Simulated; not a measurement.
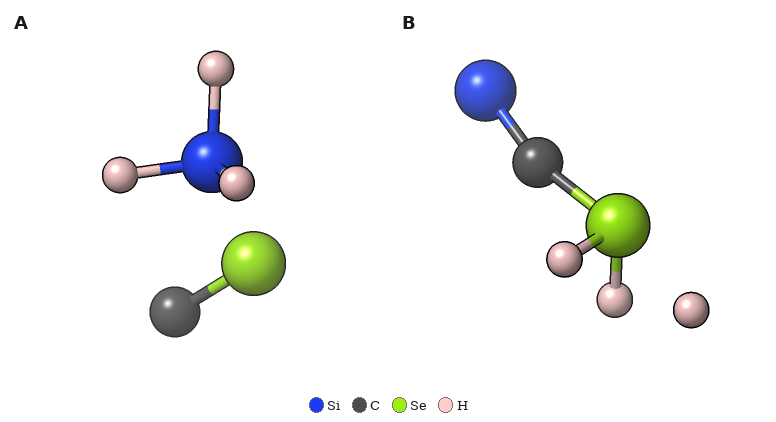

2 stationary structures of one formula. State: charge −1, singlet. Geometries: PBE0-D4/def2-TZVPD. Electronic energies: PBE0-D4/def2-TZVPD, without zero-point energy. No frequency run is at hand to confirm each as a minimum.

**Rank them by energy, lowest first.**

A is lowest (Cs); B lies 2.160 eV above it.

Of two timed runs behind this (PBE0-D4/def2-TZVPD; inputs of 6 atoms), the shorter took 31 s of wall time and the longer 32 s, on 2 threads of Arm Neoverse V2. The hosts were shared, so the times are rough. The program was a development build.
